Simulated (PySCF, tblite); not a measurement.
# C₅H₁₁B₃: geometry, infrared bands and NMR shifts

Aim: predict the infrared bands and NMR shifts of C₅H₁₁B₃ (`BC1(B)BCCC1=C`).

The runs use tblite 0.8.0 and PySCF 2.14.0, with density-fitted response routines of our own; the level of theory stands in each step. All values are computed, except where a source is named. Atoms count from 0, in the outputs and in this text.

### Step 1. The starting structure

19 atoms, charge 0, multiplicity 1; geometry from: force field or distance geometry start.

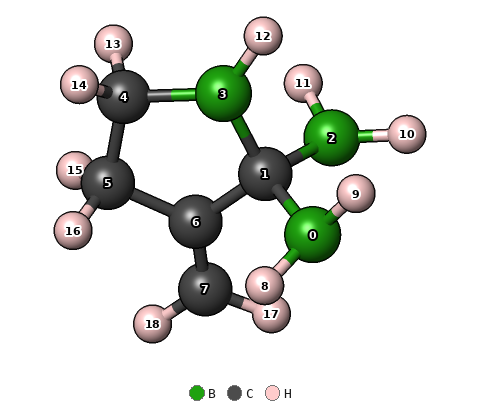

As it starts; boron green, carbon dark grey, hydrogen pink, atoms numbered.

### Step 2. Geometry optimisation with GFN2-xTB

What the job is given:

```
{"job": {"kind": "relax", "xc": "GFN2-xTB", "basis": "xTB"}, "charge": 0, "multiplicity": 1}
B      1.645400    -1.113800     0.817500
C      0.739300    -0.128900    -0.103300
B      1.383800     0.114600    -1.512400
B      0.643700     1.262700     0.629900
C     -0.916500     1.516300     0.769500
C     -1.623800     0.238800     0.405900
C     -0.618200    -0.656200    -0.262300
C     -0.950200    -1.750700    -0.887800
H      1.025300    -1.679400     1.667100
H      2.638100    -0.594600     1.193400
H      2.518000    -0.069600    -1.727900
H      0.863000     0.971700    -2.162600
H      1.537600     2.023400     0.750600
H     -1.192900     2.288700     0.005400
H     -1.187200     1.907600     1.778600
H     -2.387600     0.467800    -0.320300
H     -2.003900    -0.311500     1.296700
H     -0.155900    -2.349700    -1.346100
H     -1.967900    -2.127900    -0.999600
```

Run with:

```console
$ OMP_NUM_THREADS=1 python probes_run.py task.json out
```

One launch serves the whole session: the jobs run in the order shown.

The log of the run:

```text
step      E/eV     max force
  0    -542.27261    2.653
  1    -542.56324    1.984
  2    -542.77398    1.285
  3    -542.91331    1.192
  4    -543.00509    0.517
  5    -543.01800    0.327
  6    -543.03324    0.319
  7    -543.04131    0.245
  8    -543.05118    0.216
  9    -543.05873    0.225
 10    -543.06776    0.344
 11    -543.07682    0.303
 12    -543.08613    0.226
 13    -543.09538    0.230
 14    -543.10553    0.325
 15    -543.11777    0.405
 16    -543.13105    0.312
 17    -543.14213    0.251
 18    -543.15078    0.207
 19    -543.15883    0.251
 20    -543.16913    0.309
 21    -543.18135    0.317
 22    -543.19362    0.261
 23    -543.20171    0.398
 24    -543.21006    0.278
 25    -543.21802    0.225
 26    -543.23097    0.264
 27    -543.23698    0.254
 28    -543.24693    0.214
 29    -543.25182    0.171
 30    -543.25567    0.182
 31    -543.26002    0.150
 32    -543.26686    0.130
 33    -543.26890    0.130
 34    -543.27138    0.107
 35    -543.27286    0.084
 36    -543.27407    0.075
 37    -543.27513    0.086
 38    -543.27662    0.117
 39    -543.27805    0.095
 40    -543.27905    0.057
 41    -543.27970    0.062
 42    -543.28032    0.066
 43    -543.28103    0.062
 44    -543.28186    0.070
 45    -543.28235    0.056
 46    -543.28279    0.042
 47    -543.28312    0.039
 48    -543.28337    0.033
 49    -543.28352    0.024
 50    -543.28363    0.024
 51    -543.28371    0.021
 52    -543.28377    0.018
 53    -543.28383    0.017
 54    -543.28390    0.020
 55    -543.28398    0.018
 56    -543.28404    0.017
 57    -543.28410    0.018
 58    -543.28415    0.016
 59    -543.28421    0.018
 60    -543.28427    0.021
 61    -543.28433    0.021
 62    -543.28440    0.020
 63    -543.28446    0.016
 64    -543.28454    0.018
 65    -543.28463    0.022
 66    -543.28473    0.023
 67    -543.28484    0.032
 68    -543.28496    0.037
 69    -543.28508    0.033
 70    -543.28521    0.024
 71    -543.28536    0.025
 72    -543.28551    0.026
 73    -543.28566    0.029
 74    -543.28581    0.028
 75    -543.28596    0.023
 76    -543.28608    0.024
 77    -543.28617    0.022
 78    -543.28624    0.018
 79    -543.28631    0.016
 80    -543.28637    0.022
 81    -543.28644    0.023
 82    -543.28650    0.017
 83    -543.28658    0.019
 84    -543.28667    0.021
 85    -543.28676    0.023
 86    -543.28685    0.027
 87    -543.28692    0.022
 88    -543.28700    0.017
 89    -543.28708    0.018
 90    -543.28716    0.017
 91    -543.28722    0.018
 92    -543.28727    0.014
 93    -543.28733    0.013
 94    -543.28737    0.013
 95    -543.28740    0.014
 96    -543.28744    0.015
 97    -543.28750    0.019
 98    -543.28760    0.026
 99    -543.28771    0.023
100    -543.28777    0.013
101    -543.28780    0.011
102    -543.28783    0.010
```

The steps of the relaxation: (not every step is listed)

```csv
step,energy from step 0 (eV),largest force (eV/Å)
0,0.0000,2.6528
1,-0.2906,1.9841
2,-0.5014,1.2849
3,-0.6407,1.1917
4,-0.7325,0.5169
5,-0.7454,0.3271
6,-0.7606,0.3191
7,-0.7687,0.2453
8,-0.7786,0.2156
16,-0.8584,0.3123
24,-0.9375,0.2780
32,-0.9942,0.1295
40,-1.0064,0.0566
48,-1.0108,0.0334
56,-1.0114,0.0171
64,-1.0119,0.0185
72,-1.0129,0.0262
80,-1.0138,0.0219
88,-1.0144,0.0175
96,-1.0148,0.0152
97,-1.0149,0.0193
98,-1.0150,0.0257
99,-1.0151,0.0232
100,-1.0152,0.0128
101,-1.0152,0.0112
102,-1.0152,0.0099
```

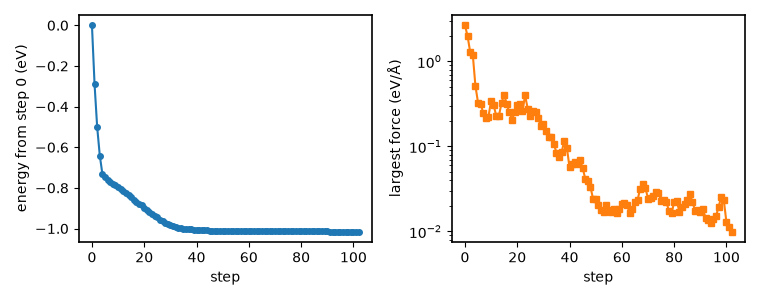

Energy and largest force along the relaxation.

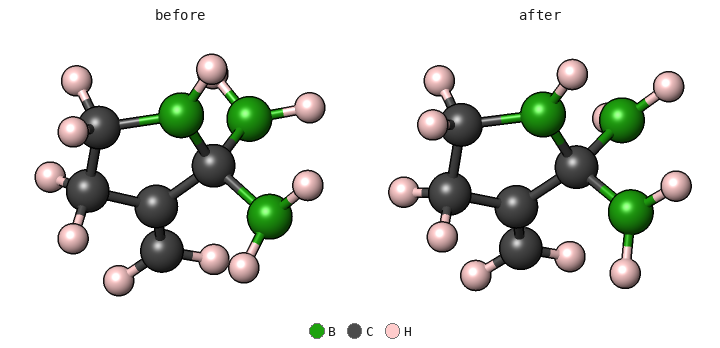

The geometry before (left) and after (right).

Distances of close pairs at the start and the end, largest changes first:

```
  bond  before (Å)  after (Å)  change (Å)
 B0–C1       1.624      1.561      -0.063
 C1–C6       1.465      1.504      +0.039
 C4–C5       1.505      1.538      +0.033
C4–H13       1.121      1.095      -0.026
B2–H11       1.195      1.170      -0.025
C4–H14       1.116      1.091      -0.024
 B0–H8       1.194      1.170      -0.024
C5–H16       1.114      1.094      -0.020
```

The end geometry stands in the next job.

### Step 3. Harmonic vibrations with GFN2-xTB

What the job is given:

```
{"job": {"kind": "ir", "xc": "GFN2-xTB", "basis": "xTB"}, "charge": 0, "multiplicity": 1}
B      1.629812    -0.972002     0.841877
C      0.715715    -0.114245    -0.088945
B      1.565486     0.116376    -1.378168
B      0.600874     1.304662     0.583031
C     -0.939415     1.600594     0.734104
C     -1.652252     0.257537     0.502437
C     -0.691927    -0.611910    -0.266622
C     -1.044701    -1.669297    -0.978292
H      1.216393    -1.987477     1.251029
H      2.702340    -0.616758     1.139355
H      2.657262     0.528386    -1.324960
H      1.080088    -0.110726    -2.418290
H      1.473374     2.016537     0.883921
H     -1.227941     2.308748    -0.050309
H     -1.243877     2.063601     1.674295
H     -2.605858     0.364223    -0.016417
H     -1.854865    -0.218384     1.466876
H     -0.317222    -2.270650    -1.496889
H     -2.073089    -1.979963    -1.065496
```

The log of the run:

```text
mode    cm-1     km/mol
  1      67.2      0.33
  2     117.2      0.99
  3     171.5      1.28
  4     213.7      0.43
  5     226.3      0.21
  6     252.0      0.06
  7     307.7      0.41
  8     366.2      0.48
  9     380.4      1.01
 10     490.7      1.92
 11     534.3      6.42
 12     577.6      3.89
 13     635.0      5.94
 14     705.0      1.41
 15     720.1     13.02
 16     768.3     54.87
 17     787.3      8.31
 18     803.0      0.36
 19     816.0     80.56
 20     824.4    178.89
 21     859.3      2.18
 22     879.7     14.66
 23     911.5     28.71
 24     927.5      7.39
 25     981.2      9.77
 26    1052.5      3.89
 27    1055.5     29.83
 28    1080.1      4.19
 29    1102.0      9.72
 30    1110.6    224.58
 31    1184.2     31.44
 32    1188.9    132.34
 33    1201.7     28.42
 34    1243.3     35.50
 35    1270.5     40.56
 36    1295.1      0.70
 37    1416.4      2.64
 38    1456.7      5.00
 39    1474.9      5.52
 40    1724.8     25.07
 41    2631.1    170.25
 42    2635.5     67.29
 43    2666.7     11.18
 44    2672.7    114.58
 45    2685.4    264.45
 46    2929.6      3.28
 47    2943.4     60.99
 48    2983.1     42.77
 49    2987.7     52.34
 50    3094.7     35.82
 51    3118.1     48.55
```

The strongest bands and the atoms that carry them (share of the mass-weighted mode):

```
cm⁻¹  km/mol                                  atoms
 816    80.6   H9 19 %, H8 18 %, H10 17 %, H11 17 %
 824   178.9   H11 19 %, H8 19 %, H9 18 %, H10 18 %
1111   224.6             B3 47 %, C1 23 %, H12 10 %
1189   132.3              H9 25 %, H8 22 %, B0 13 %
2631   170.2             H8 50 %, H9 20 %, H11 18 %
2636    67.3            H11 53 %, H8 20 %, H10 16 %
2673   114.6  H10 39 %, H9 20 %, H12 13 %, H11 12 %
2685   264.4                               H12 79 %
```

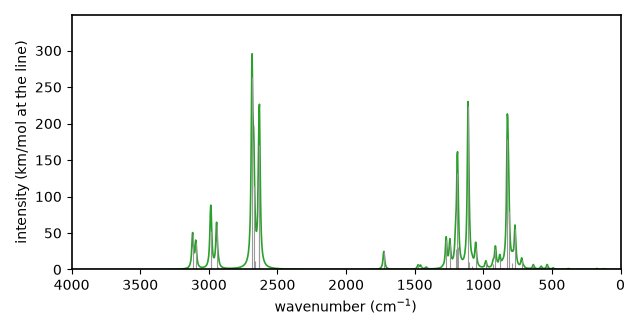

The infrared spectrum from these modes, unscaled. Lines are broadened to a width of 14 cm⁻¹ (Lorentzian).

### Step 4. Shielding tensors: PBE0/pcSseg-1

Same as in step 3 but for these lines:

```diff
@@ -1,2 +1,2 @@
-{"job": {"kind": "ir", "xc": "GFN2-xTB", "basis": "xTB"}, "charge": 0, "multiplicity": 1}
+{"job": {"kind": "nmr", "xc": "PBE0", "basis": "pcSseg-1"}, "charge": 0, "multiplicity": 1}
 B      1.629812    -0.972002     0.841877
```

Level: GIAO PBE0/pcSseg-1 NMR shielding, non-relativistic, gas phase.

The log of the run:

```text
coarse grid: 15512 points
cycle   1  E = -271.1528161487  dE =  8.589e-01  |g| = 4.293e-01  |ddm| = 3.867e+00
cycle   2  E = -271.1477883658  dE =  5.028e-03  |g| = 4.619e-01  |ddm| = 9.031e-01
cycle   3  E = -271.2048330837  dE = -5.704e-02  |g| = 5.610e-02  |ddm| = 5.395e-01
cycle   4  E = -271.2052586412  dE = -4.256e-04  |g| = 3.899e-02  |ddm| = 9.405e-02
cycle   5  E = -271.2056160925  dE = -3.575e-04  |g| = 9.539e-03  |ddm| = 4.068e-02
cycle   6  E = -271.2056394308  dE = -2.334e-05  |g| = 2.045e-03  |ddm| = 1.019e-02
cycle   7  E = -271.2056404207  dE = -9.899e-07  |g| = 4.778e-04  |ddm| = 2.236e-03
final grid: 148760 points
cycle   8  E = -271.2499526823  dE = -4.961e-05  |g| = 8.844e-03  |ddm| = 3.931e-02
cycle   9  E = -271.2499389311  dE =  1.375e-05  |g| = 1.151e-02  |ddm| = 2.252e-02
cycle  10  E = -271.2499738225  dE = -3.489e-05  |g| = 2.048e-03  |ddm| = 1.358e-02
cycle  11  E = -271.2499748351  dE = -1.013e-06  |g| = 3.458e-04  |ddm| = 1.891e-03
cycle  12  E = -271.2499748651  dE = -2.998e-08  |g| = 7.898e-05  |ddm| = 3.584e-04
cycle  13  E = -271.2499748668  dE = -1.670e-09  |g| = 2.144e-05  |ddm| = 9.397e-05
cycle  14  E = -271.2499748669  dE = -1.065e-10  |g| = 6.376e-06  |ddm| = 2.709e-05
converged SCF energy = -271.2499748669

GIAO shielding tensors (ppm)
atom      isotropic    diamagn.    paramagn.     s11        s22        s33       span
  0 B       28.870     192.439    -163.569    -19.563    -11.291    117.463    137.026
  1 C       34.272     261.110    -226.838    -90.173     72.134    120.857    211.031
  2 B       30.919     192.353    -161.434    -18.998     -8.506    120.259    139.257
  3 B       23.738     189.948    -166.211    -29.503     -4.514    105.231    134.734
  4 C      155.398     253.581     -98.183    141.692    156.518    167.985     26.292
  5 C      148.570     247.316     -98.746    122.775    150.680    172.256     49.481
  6 C        9.130     263.844    -254.713   -106.211     12.005    121.596    227.807
  7 C       75.714     252.386    -176.672    -24.225     95.995    155.372    179.597
  8 H       24.970      30.201      -5.231     18.652     26.926     29.332     10.681
  9 H       24.092      29.907      -5.815     18.912     26.142     27.222      8.311
 10 H       24.183      29.837      -5.654     19.002     26.108     27.440      8.438
 11 H       24.855      30.609      -5.754     18.478     26.910     29.177     10.699
 12 H       24.006      30.072      -6.066     19.206     26.208     26.603      7.397
 13 H       30.424      30.494      -0.070     25.514     29.309     36.451     10.937
 14 H       29.844      29.864      -0.020     25.283     28.618     35.632     10.349
 15 H       28.631      31.185      -2.554     24.306     28.656     32.931      8.625
 16 H       28.800      30.880      -2.080     23.990     28.672     33.739      9.749
 17 H       26.160      32.555      -6.395     23.154     25.470     29.858      6.704
 18 H       26.258      31.121      -4.863     23.929     25.022     29.823      5.893
```

It took 25 s on 1 thread of AMD EPYC 9R45, shared host; peak memory 0.85 GiB.

Shifts follow as δ = σ(reference) − σ, with reference shieldings (ppm) from runs at the same level and on the same kind of geometry: 1H TMS 31.72, 13C TMS 186.9, 11B BF3·OEt2 100.1. The references are single molecules in the gas phase. Atoms listed in one row are averaged.

```
           atoms                                              environment  σ (ppm)  δ (ppm)  δ scaled to CDCl3
              C6                          fully substituted alkene carbon      9.1    177.8              171.6
              C1       allylic fully substituted sp3 carbon bonded to 3 B     34.3    152.7              147.1
              C7                                     terminal =CH2 carbon     75.7    111.2              106.6
              C5                                          allylic sp3 CH2    148.6     38.4               35.5
              C4                                      sp3 CH2 bonded to B    155.4     31.5               28.9
             H12  hydrogen on a boron bonded to 2 C, in a 5-membered ring    24.01     7.71                  –
H8, H9, H10, H11                          hydrogen on a boron bonded to C    24.53     7.19                  –
             H17                       hydrogen on a terminal =CH2 carbon    26.16     5.56               5.34
             H18                       hydrogen on a terminal =CH2 carbon    26.26     5.46               5.25
        H15, H16                           hydrogen on an allylic sp3 CH2    28.72     3.00               2.93
        H13, H14                       hydrogen on an sp3 CH2 bonded to B    30.13     1.58               1.60
              B3             boron bonded to 2 C, H, in a 5-membered ring     23.7     76.3                  –
          B0, B2                                   boron bonded to C, 2 H     29.9     70.2                  –
```

The scaled column applies a straight-line fit of computed shieldings to shifts measured in CDCl3 (root-mean-square error 0.16 ppm for H, 1.9 ppm for C).

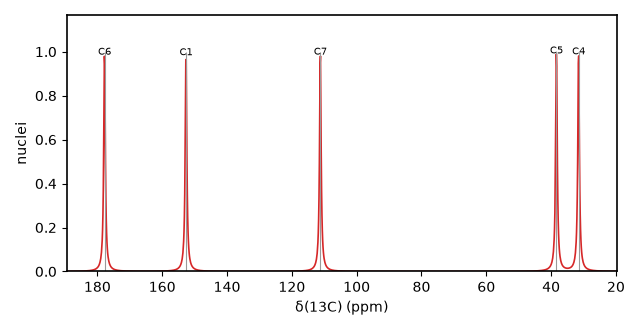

13C lines at the computed shifts, without couplings. Lines are broadened to a width of 0.59 ppm (Lorentzian).

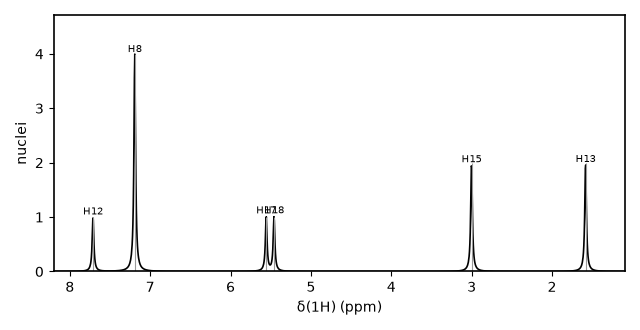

1H lines at the computed shifts, without couplings. Lines are broadened to a width of 0.02 ppm (Lorentzian).

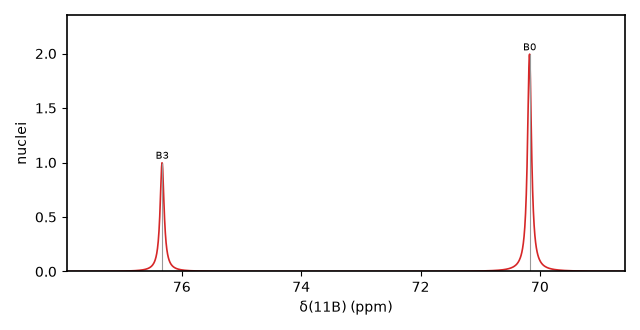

11B lines at the computed shifts, without couplings. Lines are broadened to a width of 0.08 ppm (Lorentzian).

Charges from the same density, by scheme (e):

```
 atoms  Mulliken    IAO  Hirshfeld  ESP fit
B0, B2      0.19   0.06       0.15     0.24
    C1     -0.81  -0.34      -0.16     0.22
    B3      0.41   0.20       0.18     0.27
    C4     -0.47  -0.41      -0.14    -0.35
    C5     -0.09  -0.26      -0.07    -0.05
    C6     -0.28   0.04       0.01    -0.03
    C7     -0.06  -0.36      -0.12    -0.62
```

Mulliken charges:

B0 0.19; C1 -0.81; B2 0.18; B3 0.41; C4 -0.47; C5 -0.09; C6 -0.28; C7 -0.06; H8 0.03; H9 0.04; H10 0.04; H11 0.03; H12 0.07; H13 0.14; H14 0.13; H15 0.12; H16 0.14; H17 0.10; H18 0.09

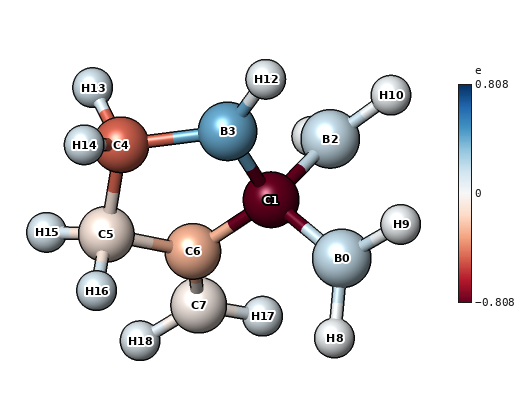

Mulliken charges, as colours on the atoms.

Mayer bond orders: B0–C1 0.94, C1–B2 0.94, C1–B3 0.92, B3–C4 0.98, C4–C5 1.05, C5–C6 1.03, C6–C7 2.02, C6–C1 0.96.

Ring of atoms C1, B3, C4, C5, C6: NICS(0) 2.0, NICS(1) -1.9, NICS(1)zz -0.7 ppm (means of both faces).

Orbitals, density, ELF and potential are computed afterwards from the orbital file.

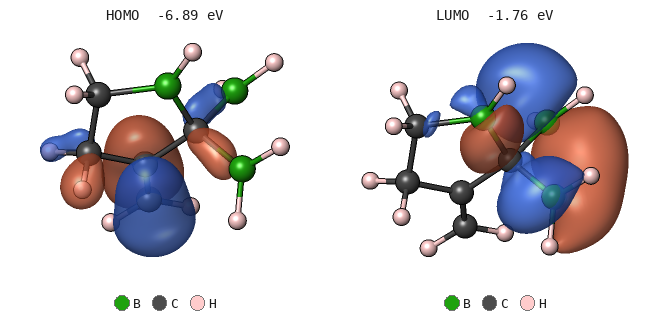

PBE0/pcSseg-1 orbitals near the gap, drawn at the value that encloses 70 % of each; the two colours are the two signs.

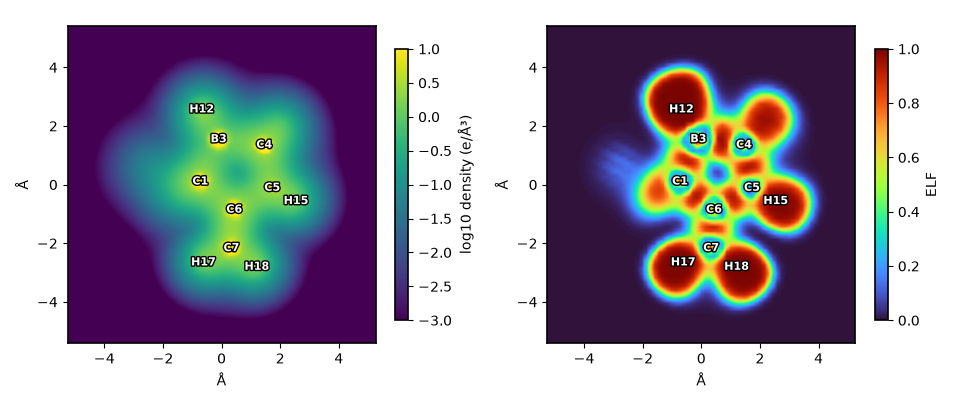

Density (left) and ELF (right) in a plane through or near 10 of the atoms.

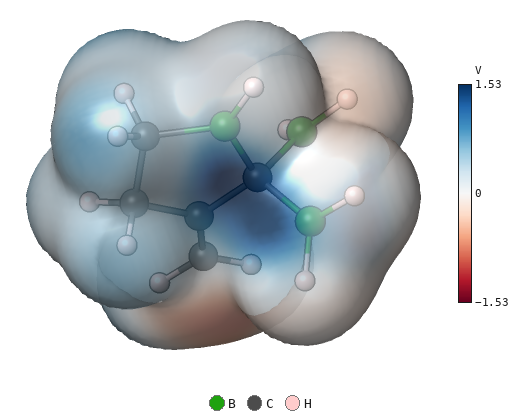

Electrostatic potential on the surface of density 0.002 e/bohr³; red is low, blue high. It runs from -0.76 V near C7 to 1.53 V near B2.

### Step 5. What came out

```
                                                                    quantity                                   value
                                   strongest single infrared mode (GFN2-xTB)                   2685 cm⁻¹, 264 km/mol
                                                zero-point energy (GFN2-xTB)                           92.2 kcal/mol
                                      13C shifts against TMS (PBE0/pcSseg-1)     177.8, 152.7, 111.2, 38.4, 31.5 ppm
      1H shifts against TMS (PBE0/pcSseg-1, means over atoms taken as alike)  7.71, 7.19, 5.56, 5.46, 3.00, 1.58 ppm
11B shifts against BF3·OEt2 (PBE0/pcSseg-1, means over atoms taken as alike)                          76.3, 70.2 ppm
                                       surface potential, least and greatest                      -0.76 V and 1.53 V
```

**Reading.** Relaxing lowered the energy by 1.015 eV in 102 steps; the close pair that moved most is B0–C1, from 1.624 to 1.561 Å. No mode is imaginary among the 51: a minimum at this level. The strongest single mode, at 2685 cm⁻¹, moves mainly H12. GFN2-xTB is a fitted tight-binding method: band positions and strengths are rough. Its intensities can rank the bands wrongly. At PBE0/pcSseg-1: The widest tensor belongs to C6: span 228 ppm, with a paramagnetic part of -255 ppm. By nearest atom (PBE0/pcSseg-1), the HOMO sits on C7 39 %; C6 29 % and the LUMO on B2 32 %; B0 17 %.
